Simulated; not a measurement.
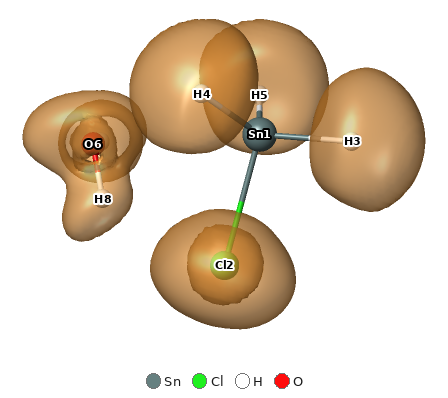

The picture shows: ClH3Sn···H2O. Isosurface of the ELF at 0.75 (orange), seen at a tilt. Only the valence region is drawn (cores and ρ < 0.01 e/Å³ removed).

Core potentials replace the inner electrons of Sn; not at a stationary point (largest force 0.5 eV/Å).

Method: RKS PBE/def2-SVP.

```yaml
atoms:
  - { symbol: Sn, position_ang: [0.2767, 0.0510, -0.1241] }
  - { symbol: Cl, position_ang: [0.2476, -0.1022, 2.2801] }
  - { symbol: H, position_ang: [1.9754, 0.0074, -0.4633] }
  - { symbol: H, position_ang: [-0.4128, 1.5558, -0.5775] }
  - { symbol: H, position_ang: [-0.4845, -1.3609, -0.7483] }
  - { symbol: O, position_ang: [-2.7203, 0.0386, 0.8723] }
  - { symbol: H, position_ang: [-2.9704, -0.9036, 0.8259] }
  - { symbol: H, position_ang: [-2.2559, 0.0842, 1.7468] }
```

Where are the electrons localised?

Answer. The surface consists of three regions around hydrogen nuclei, one region wrapped around Cl (its valence shell) and one joined region spread over several atoms (H, O), in which their bonds and any lone pairs are merged.

Values along some short contacts:
Sn1···O6 (3.16 Å): the ELF dips to about 0.05 between them. Sn–Cl (2.41 Å): the ELF peaks at about 0.80 in the valence shell of Cl, 0.8 Å from its nucleus, and drops to about 0.15 between the two atoms.

Cost: the PBE/def2-SVP relaxation behind this (8 atoms in its input) needed 24 s of wall time on one thread of AMD EPYC 7R43 (Zen 3), with a peak memory of 0.13 GiB. Launch command: `dft run input.yaml --threads 1 --pin off --max-ram 2048MiB --backend cpu --events-out ev --progress --plain --runs-dir out`. The host was shared, so the time is rough. The program was a development build.
